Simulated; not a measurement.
**One shape, several levels: C6H12 (2-methyl-2-pentene)**

Aim: a comparison of 6 runs (HF/STO-3G, BHLYP/6-31G*, CAM-B3LYP/6-31G*, PBE0/6-31G*, B3LYP/6-31G*, CCSD(T)/6-31G*) of C6H12 (2-methyl-2-pentene). 

The calculation is run with an electronic-structure code.

30 further runs of the same task are left out: 30 set aside as unsound or not needed. Runs told in other sessions of the task aren't counted.

### 1 Starting point

The species is C6H12 (18 atoms), meant as a singlet with charge 0. As SMILES, `CCC=C(C)C`. The C2–C3 distance was set to 2.239 Å, away from the relaxed value. At this shape a bond of the SMILES string is far longer than usual.

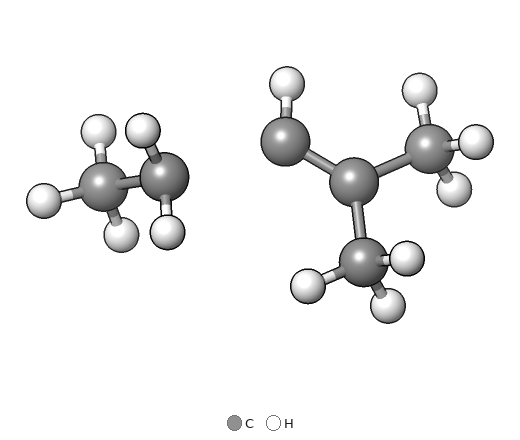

The structure, seen from a chosen angle (carbon grey, hydrogen white).

### 2 A single-point energy at HF/STO-3G (run 1)

input.yaml reads:

```yaml
crystal:
  periodic: [false, false, false]
  atoms:
    - {symbol: C, position_ang: [-2.495695, -1.867055, -0.748165]}
    - {symbol: C, position_ang: [-1.129745, -2.004615, -0.083105]}
    - {symbol: C, position_ang: [-0.334910, -0.036660, 0.630310]}
    - {symbol: C, position_ang: [0.760260, 0.610360, 0.229960]}
    - {symbol: C, position_ang: [1.125490, 1.937900, 0.818880]}
    - {symbol: C, position_ang: [1.715500, 0.110790, -0.807700]}
    - {symbol: H, position_ang: [-3.216645, -1.401655, -0.070675]}
    - {symbol: H, position_ang: [-2.894215, -2.841045, -1.042485]}
    - {symbol: H, position_ang: [-2.431615, -1.240635, -1.641015]}
    - {symbol: H, position_ang: [-0.432425, -2.484165, -0.773275]}
    - {symbol: H, position_ang: [-1.221715, -2.681975, 0.774975]}
    - {symbol: H, position_ang: [-0.945600, 0.450220, 1.390780]}
    - {symbol: H, position_ang: [2.114190, 1.898920, 1.289650]}
    - {symbol: H, position_ang: [0.402210, 2.260280, 1.569290]}
    - {symbol: H, position_ang: [1.181860, 2.708720, 0.042260]}
    - {symbol: H, position_ang: [2.717360, -0.008110, -0.380790]}
    - {symbol: H, position_ang: [1.810730, 0.839260, -1.620120]}
    - {symbol: H, position_ang: [1.420330, -0.842400, -1.243430]}
basis:
  gaussian: {orbitals: STO-3G}
accuracy: high
output: {orbitals: {seedname: orbitals}}
hamiltonian: {xc: hf}
```

Started as:

```sh
dft run input.yaml --threads 1 --pin off --max-ram 3480MiB --events-out events.jsonl --progress --plain --runs-dir runs
```

What it wrote:

```text
Warning: RAYON_NUM_THREADS=1 ignored (pool sized by the plan → 1); use --threads N
Functional definition: HF
  name "HF"
  exchange = exact_x
  correlation = 0
913 factors; integrals over basis functions are off by at most 1.2e-8 eV
mean field evaluation 1: about -6290.8176 eV, gradient 1.7e1 eV
mean field evaluation 2: about -6291.1189 eV, gradient 1.7e1 eV
mean field evaluation 4: about -6292.4171 eV, gradient 3.3e0 eV
mean field evaluation 8: about -6292.4515 eV, gradient 2.1e-2 eV
mean field -6292.45153203 eV, -231.2433286252 hartree, gradient 1.9e-8 eV, S^2 0.000000; 0 other end points of the search recorded, 0 dependent functions left out
reference -6292.45153203 eV, -231.2433286252 hartree; 24, 24 occupied and 18, 18 virtual orbitals, 913 factors
Total energy: -6292.45153203 eV, -231.2433286252 hartree
```

Run time: 0.74 s. Hardware: 1 thread of Arm Neoverse V1, shared host; peak memory 0.092 GiB.

### 3 A single-point energy at BHLYP/6-31G(d) (spherical functions) (run 2)

run.yaml reads:

```yaml
crystal:
  periodic: [false, false, false]
  atoms:
    - {symbol: C, position_ang: [-2.495695, -1.867055, -0.748165]}
    - {symbol: C, position_ang: [-1.129745, -2.004615, -0.083105]}
    - {symbol: C, position_ang: [-0.334910, -0.036660, 0.630310]}
    - {symbol: C, position_ang: [0.760260, 0.610360, 0.229960]}
    - {symbol: C, position_ang: [1.125490, 1.937900, 0.818880]}
    - {symbol: C, position_ang: [1.715500, 0.110790, -0.807700]}
    - {symbol: H, position_ang: [-3.216645, -1.401655, -0.070675]}
    - {symbol: H, position_ang: [-2.894215, -2.841045, -1.042485]}
    - {symbol: H, position_ang: [-2.431615, -1.240635, -1.641015]}
    - {symbol: H, position_ang: [-0.432425, -2.484165, -0.773275]}
    - {symbol: H, position_ang: [-1.221715, -2.681975, 0.774975]}
    - {symbol: H, position_ang: [-0.945600, 0.450220, 1.390780]}
    - {symbol: H, position_ang: [2.114190, 1.898920, 1.289650]}
    - {symbol: H, position_ang: [0.402210, 2.260280, 1.569290]}
    - {symbol: H, position_ang: [1.181860, 2.708720, 0.042260]}
    - {symbol: H, position_ang: [2.717360, -0.008110, -0.380790]}
    - {symbol: H, position_ang: [1.810730, 0.839260, -1.620120]}
    - {symbol: H, position_ang: [1.420330, -0.842400, -1.243430]}
basis:
  gaussian:
    orbitals: 6-31G_st_-spherical.json
output: {orbitals: {seedname: orbitals}}
accuracy: high
hamiltonian:
  xc: {name: BHLYP}
```

The basis set 6-31G* is read from a file made from the Basis Set Exchange's data (not shown).

Started as:

```sh
dft run run.yaml --threads 1 --pin off --max-ram 3480MiB --events-out events.jsonl --progress --plain --runs-dir runs
```

What it wrote:

```text
Warning: RAYON_NUM_THREADS=1 ignored (pool sized by the plan → 1); use --threads N
Functional definition: BHLYP
  name "BHLYP"
  parameter a = 0.5
  exchange = (1 - a)*b88_x + a*exact_x
  correlation = lyp_c
2799 factors; integrals over basis functions are off by at most 1.5e-8 eV
mean field evaluation 1: about -6404.3778 eV, gradient 4.5e1 eV
mean field evaluation 2: about -6406.6743 eV, gradient 3.4e1 eV
mean field evaluation 4: about -6409.5351 eV, gradient 2.4e0 eV
mean field evaluation 8: about -6410.4549 eV, gradient 3.6e-1 eV
mean field evaluation 16: about -6410.4555 eV, gradient 1.5e-4 eV
mean field -6410.45551199 eV, -235.5798949027 hartree, gradient 5.8e-8 eV, S^2 0.000000; 0 other end points of the search recorded, 0 dependent functions left out
reference -6410.45554230 eV, -235.5798960167 hartree; 24, 24 occupied and 84, 84 virtual orbitals, 2799 factors
Total energy: -6410.45554230 eV, -235.5798960167 hartree
```

It took 18 s on 1 thread of Arm Neoverse V1, shared host; peak memory 0.46 GiB.

Runs 3 to 5 aren't shown in full; the table further down has their settings and results.

### 4 The energy at CCSD(T)/6-31G(d) (spherical functions) (run 6)

run.yaml reads:

```yaml
crystal:
  periodic: [false, false, false]
  atoms:
    - symbol: C
      position_ang: [-2.495695, -1.867055, -0.748165]
    - symbol: C
      position_ang: [-1.129745, -2.004615, -0.083105]
    - symbol: C
      position_ang: [-0.334910, -0.036660, 0.630310]
    - symbol: C
      position_ang: [0.760260, 0.610360, 0.229960]
    - symbol: C
      position_ang: [1.125490, 1.937900, 0.818880]
    - symbol: C
      position_ang: [1.715500, 0.110790, -0.807700]
    - symbol: H
      position_ang: [-3.216645, -1.401655, -0.070675]
    - symbol: H
      position_ang: [-2.894215, -2.841045, -1.042485]
    - symbol: H
      position_ang: [-2.431615, -1.240635, -1.641015]
    - symbol: H
      position_ang: [-0.432425, -2.484165, -0.773275]
    - symbol: H
      position_ang: [-1.221715, -2.681975, 0.774975]
    - symbol: H
      position_ang: [-0.945600, 0.450220, 1.390780]
    - symbol: H
      position_ang: [2.114190, 1.898920, 1.289650]
    - symbol: H
      position_ang: [0.402210, 2.260280, 1.569290]
    - symbol: H
      position_ang: [1.181860, 2.708720, 0.042260]
    - symbol: H
      position_ang: [2.717360, -0.008110, -0.380790]
    - symbol: H
      position_ang: [1.810730, 0.839260, -1.620120]
    - symbol: H
      position_ang: [1.420330, -0.842400, -1.243430]
basis:
  gaussian:
    orbitals: 6-31G_st_-spherical.json
correlation:
  method: ccsd_t
  frozen_orbitals: {C: 1, H: 0}
accuracy: high
scf:
  omitted_lower_state_checks: [cluster_reference, increment]
```

The basis set 6-31G* is read from a file made from the Basis Set Exchange's data (not shown).

Started as:

```sh
dft run run.yaml --threads 1 --pin off --max-ram 3480MiB --events-out events.jsonl --progress --plain --runs-dir runs
```

What it wrote, cut to the lines that bear on the results:

```text
Warning: RAYON_NUM_THREADS=1 ignored (pool sized by the plan → 1); use --threads N
[... 2 set-up lines as earlier in the session ...]
[...]
2799 factors; integrals over basis functions are off by at most 1.5e-8 eV
[...]
mean field -6369.16865025 eV, -234.0626307192 hartree, gradient 2.3e-8 eV, S^2 0.000000; 0 other end points of the search recorded, 0 dependent functions left out; unrestricted orbitals would lower it
6 core orbitals not correlated: weight in the atoms' cores, before any rotation towards them, 1.000 or more for the frozen orbitals, at most 0.000 for the correlated occupied ones
reference -6369.16865025 eV, -234.0626307192 hartree; 18, 18 occupied and 84, 84 virtual orbitals, 2799 factors
second order -21.31915852 eV of doubles, -0.00000000 eV of singles
cycle   1  -22.46178102 eV  change    -1.1e0 eV  update   1.1e-1
[...]
cycle  22  -23.38620636 eV  change    4.1e-9 eV  update   1.2e-9
perturbative correction -0.83797186 eV, -0.0307948978 hartree
Total energy: -6393.39282847 eV, -234.9528528490 hartree
Checks for a lower state left out: cluster_reference, increment
```

Run time: 95 s. Hardware: 1 thread of Arm Neoverse V1, shared host; peak memory 1.1 GiB.

### 5 The series

```csv
run,level,Cartesian functions,frozen core orbitals,energy (Eh),HOMO energy (eV),LUMO energy (eV),HOMO–LUMO gap (eV),wall time
1,HF/STO-3G,no,–,-231.243329,-7.67,6.71,14.39,0.74 s
2,BHLYP/6-31G* (spherical functions),no,–,-235.579896,-7.61,1.29,8.90,18 s
3,CAM-B3LYP/6-31G* (spherical functions),no,–,-235.589425,-7.92,1.33,9.25,18 s
4,PBE0/6-31G* (spherical functions),no,–,-235.445378,-6.63,0.09,6.71,15 s
5,B3LYP/6-31G* (Cartesian functions),yes,–,-235.758479,-6.36,-0.14,6.21,16 s
6,CCSD(T)/6-31G* (spherical functions),no,6,-234.952853,–,–,–,95 s
```

### 6 Outcome

```
                                          quantity          value
                               run 6: total energy  -234.95285 Eh
run 6: correlation energy (6 core orbitals frozen)     -890.2 mEh
                             run 6: (T) correction     -30.79 mEh
                              run 6: T1 diagnostic          0.011
```

In words: Over runs 1, 2, 3, 4, 5 the HOMO–LUMO gap runs from 6.21 eV (B3LYP/6-31G*) to 14.39 eV (HF/STO-3G). The two ends differ in method and basis. Totals of different functionals can't be ranked against each other. In run 6 the log says that unrestricted orbitals would lower the reference, so the values rest on an unstable closed-shell determinant (other closed-shell runs at this shape may share the fault). In run 1 the basis is minimal, so the values are rough. In all runs a closed-shell determinant meets a far-stretched bond; if it breaks into open shells, such a determinant describes it badly, and no broken-symmetry solution was shown. All runs together took 2.7 min, the longest 95 s.
